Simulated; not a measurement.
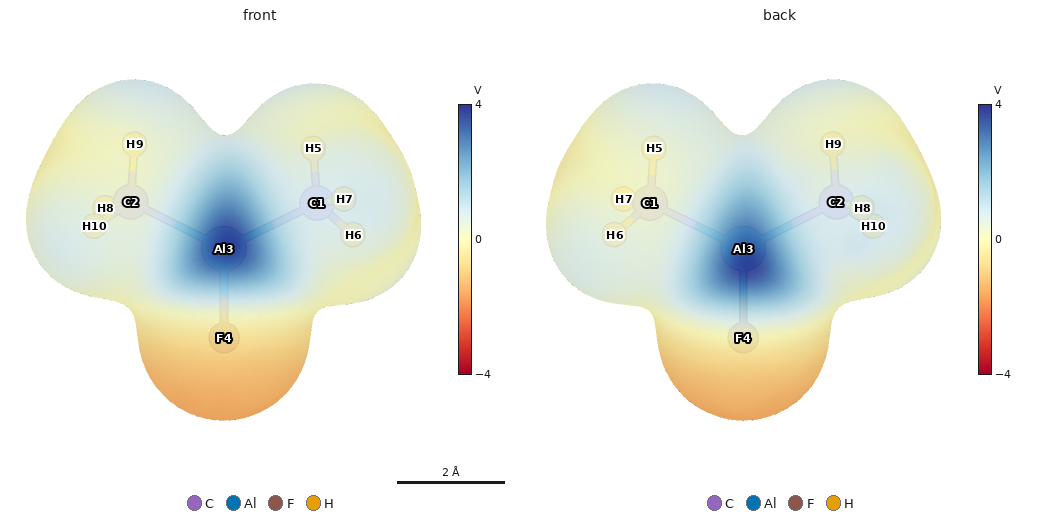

The picture shows: C₂H₆AlF (SMILES [CH3][Al]([CH3])[F]). The electrostatic potential painted on the density surface at 0.002 e/bohr³, seen from the front and from behind; red is negative and blue positive.

Geometry: B3LYP-D3(BJ)/def2-SVP.

The calculation used isolated molecule in a Gaussian basis; Kohn-Sham density functional theory, functional PBE0.

Input file:

```
crystal:
  periodic: [false, false, false]
  atoms:
    - {symbol: C, position_ang: [1.872020, -0.692097, -0.015708]}
    - {symbol: C, position_ang: [-1.217315, 0.882326, 0.368865]}
    - {symbol: Al, position_ang: [-0.040407, -0.500194, -0.340491]}
    - {symbol: F, position_ang: [-0.748045, -1.646805, -1.339253]}
    - {symbol: H, position_ang: [2.329827, 0.225219, 0.389425]}
    - {symbol: H, position_ang: [2.414992, -0.974694, -0.933168]}
    - {symbol: H, position_ang: [2.052711, -1.498807, 0.717761]}
    - {symbol: H, position_ang: [-1.387524, 1.662280, -0.395530]}
    - {symbol: H, position_ang: [-0.797352, 1.384172, 1.256061]}
    - {symbol: H, position_ang: [-2.209035, 0.479660, 0.634124]}
basis:
  gaussian:
    orbitals: def2-TZVPD
total_charge: 0
hamiltonian:
  xc: pbe0
output:
  forces: true
  orbitals: {seedname: orbitals}
```

Command:

```sh
dft run input.yaml --threads 2 --pin off --max-ram 4350MiB --events-out events.jsonl --progress --plain --runs-dir runs
```

> Which sites attract a positive test charge, and which a negative one?

A positive charge is drawn to the negative regions and a negative charge to the positive ones. The most negative region (about −1.6 V) lies over F4, the most positive (about +3.7 V) over Al3.

> How polar is the molecule by this calculation?

Its dipole moment is 2.01 D.

The run behind this (10 atoms in its input) needed 17 s (wall time) on 2 threads of Intel Xeon at 2.5 GHz (Skylake/Cascade Lake). The host was shared with other jobs. The program was a development build.
